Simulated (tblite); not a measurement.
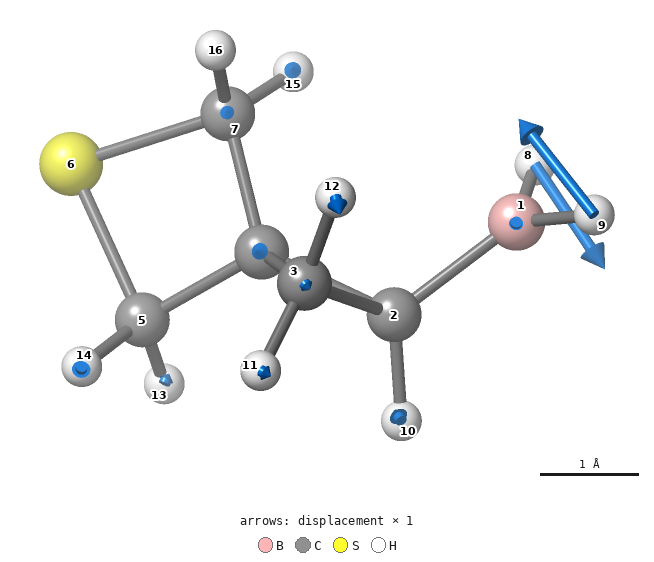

This is a relaxation of C₅H₉BS. The starting structure is drawn; blue arrows show the displacements, at their true length. The two geometries are superimposed by the best rigid fit.

Style: ball-and-stick. Shown at a tilt.

Method: GFN2-xTB geometry optimisation, gas phase (tblite). 

Q: Which element moves most?

A: Hydrogen: up to 1.38 Å, against 0.15 Å for carbon.

Q: Describe the change and its energy.

A: Over 116 geometry steps the energy falls by 0.527 eV. The largest move after the best rigid fit is that of an H atom, 1.38 Å. Largest moves by element: H 1.38 Å, C 0.15 Å, B 0.11 Å, S 0.07 Å. Near-neighbour distances that change, for instance: B–C 1.584 → 1.537 Å, C–H 1.121 → 1.080 Å, C–C 1.509 → 1.476 Å, B–H 1.189 → 1.169 Å. Bond angles that change, for instance: H–C–H 121.1° → 114.2°, C–C–C 117.8° → 123.9°, C–C–C 118.8° → 124.4°. Among other motions, torsion angles change about B–C by about 90°.

Timing: the GFN2-xTB geometry optimisation behind this (16 atoms in its input) took 1.1 s of wall time on one thread of Arm Neoverse N1, with a peak memory of 0.18 GiB. The host was shared with other jobs, which can slow a run.
